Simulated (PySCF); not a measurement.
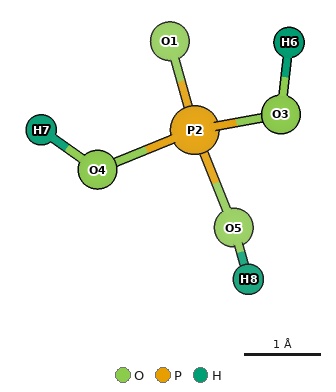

Starting structure of PH₃O₄. Style: ball-and-stick. Shown at a tilt.

The start comes from GFN2-xTB. Its atoms were then displaced at random by about 0.01 Å.

Level of theory: PySCF, PBE0-D3(BJ)/def2-SVP geometry optimisation, gas phase.

```xyz
8

O     0.6090   -0.2501    1.6260
P     0.0034   -0.1105    0.2888
O    -0.5617    1.3468   -0.0972
O     1.0692   -0.4293   -0.9046
O    -1.2343   -1.0359   -0.0356
H    -0.1655    1.9984    0.5020
H     1.8847   -0.6849   -0.5213
H    -1.5496   -0.8537   -0.9105
```

Question: Predict the outcome.

Answer: H6 moves most after the best rigid fit: 0.18 Å. Largest moves by element: H 0.18 Å, O 0.13 Å, P 0.06 Å. Near-neighbour distances that change, for instance: O4–H7 0.937 → 0.965 Å, P2–O5 1.579 → 1.600 Å, P2–O4 1.632 → 1.611 Å, O5–H8 0.948 → 0.965 Å. Bond angles that change, for instance: P2–O5–H8 109.7° → 113.5°, O1–P2–O4 112.1° → 115.6°, O1–P2–O5 116.9° → 114.9°. After 4 geometry steps the energy has fallen by 6.26 kJ/mol.

The structure at the end:

```xyz
8

O     0.5972   -0.2271    1.6385
P     0.0579   -0.0997    0.2753
O    -0.4518    1.3691   -0.1536
O     1.0811   -0.4632   -0.9152
O    -1.2144   -1.0191   -0.0345
H    -0.3254    1.9897    0.5752
H     1.9317   -0.7328   -0.5474
H    -1.6211   -0.8362   -0.8908
```

After the run, drawn alike:

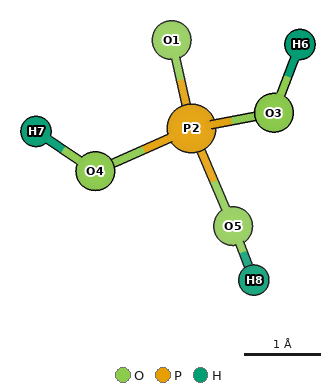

Run time: the PBE0-D3(BJ)/def2-SVP geometry optimisation behind this (8 atoms in its input) needed 13 s (wall time) on one thread of Arm Neoverse V1, with a peak memory of 0.39 GiB. The host was shared, so the time is rough.
